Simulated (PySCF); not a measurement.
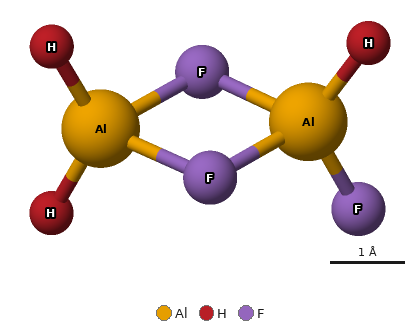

The structure (ball-and-stick view, seen at a tilt). Sticks mark near contacts.

Frequency calculation of Al₂H₃F₃

The run: frequency calculation of Al₂H₃F₃. Method and program: PBE0-D3(BJ)/def2-SVPD harmonic vibrations by differences of gradients, gas phase (PySCF 2.14.0).

The geometry comes from this level: PBE0-D3(BJ)/def2-SVPD.

### Input
```
{"job": {"kind": "irdft", "xc": "PBE0", "basis": "def2-SVPD", "disp": "d3bj", "grid": 2}, "charge": 0, "multiplicity": 1, "parts": [{"atoms": "0-3", "charge": 0, "multiplicity": 1}, {"atoms": "4-7", "charge": 0, "multiplicity": 1}]}
Al    -0.203875    -0.400639    -0.862032
H      0.060023    -1.056470    -2.266012
H      0.580391     0.747145    -0.125395
H     -2.821035    -0.884040     1.973006
F     -3.225814    -2.654684    -0.226891
Al    -2.416794    -1.430109     0.569215
F     -0.624355    -1.720655     0.382056
F     -2.030746    -0.119175    -0.641805
```

The first line tells a small driver script what to run in PySCF; the rest is the geometry in Å.

Run on 1 CPU thread, shared host.

Launched with:
```bash
OMP_NUM_THREADS=1 python <driver script> task.json out
```

### What the program printed
```
coarse grid: 8368 points
cycle   1  E = -785.3767868408  dE =  1.430e-02  |g| = 7.729e-01  |ddm| = 3.022e+00
cycle   2  E = -785.2487900135  dE =  1.280e-01  |g| = 1.195e+00  |ddm| = 1.482e+00
cycle   3  E = -785.4785470342  dE = -2.298e-01  |g| = 7.511e-02  |ddm| = 8.681e-01
cycle   4  E = -785.4792815034  dE = -7.345e-04  |g| = 4.204e-02  |ddm| = 9.556e-02
cycle   5  E = -785.4795564837  dE = -2.750e-04  |g| = 4.869e-03  |ddm| = 3.092e-02
cycle   6  E = -785.4795622153  dE = -5.732e-06  |g| = 4.511e-04  |ddm| = 8.145e-03
final grid: 74712 points
cycle   7  E = -785.5788935244  dE = -1.467e-05  |g| = 1.446e-03  |ddm| = 2.970e-02
cycle   8  E = -785.5788934155  dE =  1.089e-07  |g| = 1.695e-03  |ddm| = 3.360e-03
cycle   9  E = -785.5788938617  dE = -4.462e-07  |g| = 2.990e-04  |ddm| = 1.388e-03
cycle  10  E = -785.5788938761  dE = -1.441e-08  |g| = 2.731e-05  |ddm| = 2.411e-04
cycle  11  E = -785.5788938762  dE = -1.342e-10  |g| = 1.068e-05  |ddm| = 4.838e-05
```

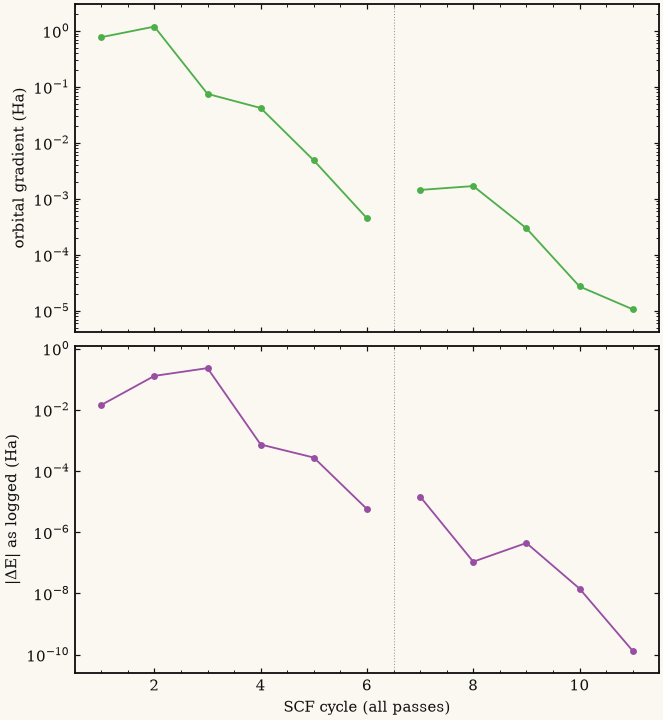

Convergence of the self-consistent field: orbital gradient and size of the energy change against the SCF cycle. The dotted line marks the change from a coarse to the final integration grid. The first 6 cycles use a coarse grid, the final grid takes over at cycle 7, and the field converges after 11 cycles in all.

```
converged SCF energy = -785.5788938762

mode    cm-1     km/mol
  1      95.1      2.60
  2     177.3      5.78
  3     239.9     13.35
  4     374.7      7.27
  5     410.0      0.51
  6     420.3      0.77
  7     484.0      0.76
  8     533.2     83.31
  9     555.0    222.00
 10     591.3     96.24
 11     592.5     79.41
 12     627.9    186.42
 13     700.6    394.35
 14     751.3    218.07
 15     844.4    147.92
 16    1992.1     65.47
 17    2011.8    194.12
 18    2051.9     94.39
```

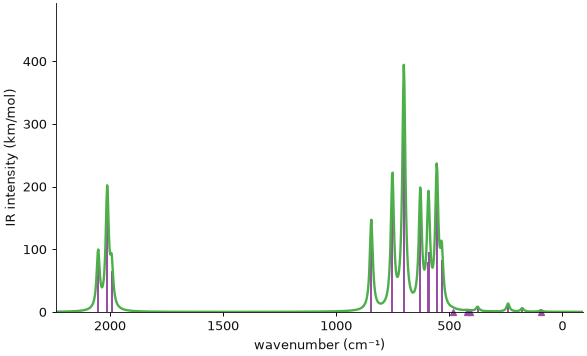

Harmonic infrared spectrum, unscaled: sticks (degenerate modes added up, dark ones marked on the axis) with a Lorentzian envelope of 16 cm⁻¹ full width, scaled to the tallest stick. 18 modes from 95 to 2052 cm⁻¹, none imaginary. The strongest line is at 701 cm⁻¹ (394 km/mol).

### Key numbers

```tsv
quantity	value
outcome	converged
total energy	−785.578894 hartree
wall time	4.3 min
peak memory	0.62 GiB
```

Hardware used: one thread of Intel Xeon 6975P-C. The machine was shared with other jobs.
